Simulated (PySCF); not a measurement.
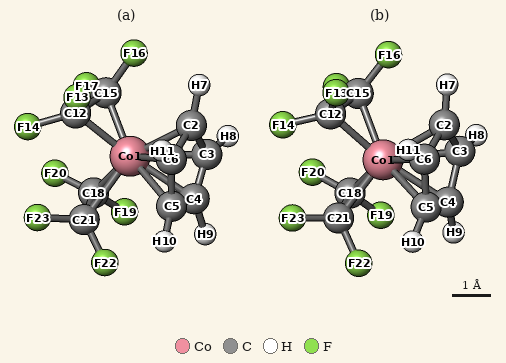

The structure of C$_{9}$H$_{5}$CoF$_{8}$ before (left) and after (right) a relaxation, at one scale.

Style: ball-and-stick. Shown at a tilt.

The start comes from GFN2-xTB. Its atoms were then displaced at random by about 0.03 Å.

Computed with PBE0-D3(BJ)/def2-SVP geometry optimisation, gas phase (PySCF 2.14.0, density-fitted response routines). 

> What changed between the two?

The atom that moves furthest after the best rigid fit is F13 (0.21 Å). By element the largest moves are F 0.21 Å, H 0.18 Å, Co 0.12 Å, C 0.10 Å. Some distances before and after: C3–C4 1.266 → 1.411 Å, Co1–C21 2.108 → 1.981 Å, C4–H9 1.178 → 1.088 Å, Co1–C15 1.901 → 1.983 Å. Bond angles that change, for instance: Co1–C5–H10 136.7° → 124.1°, C4–C3–H8 136.7° → 126.7°, Co1–C6–H11 133.0° → 123.5°. After 12 geometry steps the energy has fallen by 1.664 eV.

Cost: the PBE0-D3(BJ)/def2-SVP geometry optimisation behind this (23 atoms in its input) took 7.3 min on 2 threads of AMD EPYC 9R45, with a peak memory of 2.8 GiB. The host was shared, so the time is rough.
